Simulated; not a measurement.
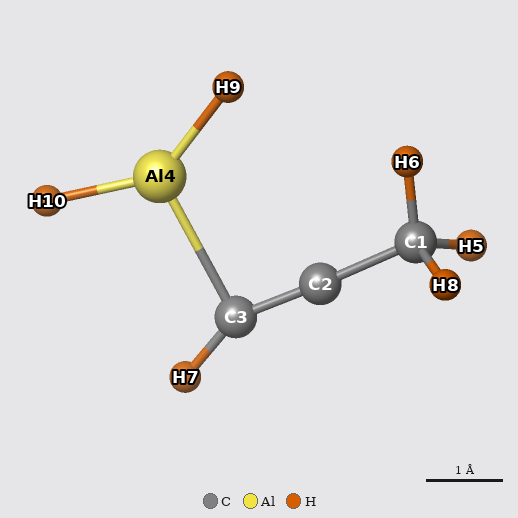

Orthographic view with a scale bar. The species has charge +1 and is a spin singlet. The computed structure is the end point of a PBE-D4/def2-SVP optimisation. No frequency run is at hand to confirm it as a minimum.

Write Cartesian coordinates in Å in the frame of the picture: x to the right, y up, z towards the viewer, origin at the mean of the atomic positions.

```xyz
10
C3H6Al
C    1.64  -0.06   0.33
C    0.38  -0.61  -0.09
C   -0.74  -1.05  -0.44
Al  -1.74   0.81  -0.15
H    2.37  -0.10  -0.51
H    1.53   1.00   0.63
H   -1.40  -1.84  -0.79
H    2.03  -0.62   1.20
H   -0.84   1.99   0.36
H   -3.23   0.49  -0.55
```

Run time: the run behind this (10 atoms in its input) needed 48 s of wall time on 2 threads of Intel Xeon at 2.3 GHz. The host was shared, so the time is rough. The program was a development build.
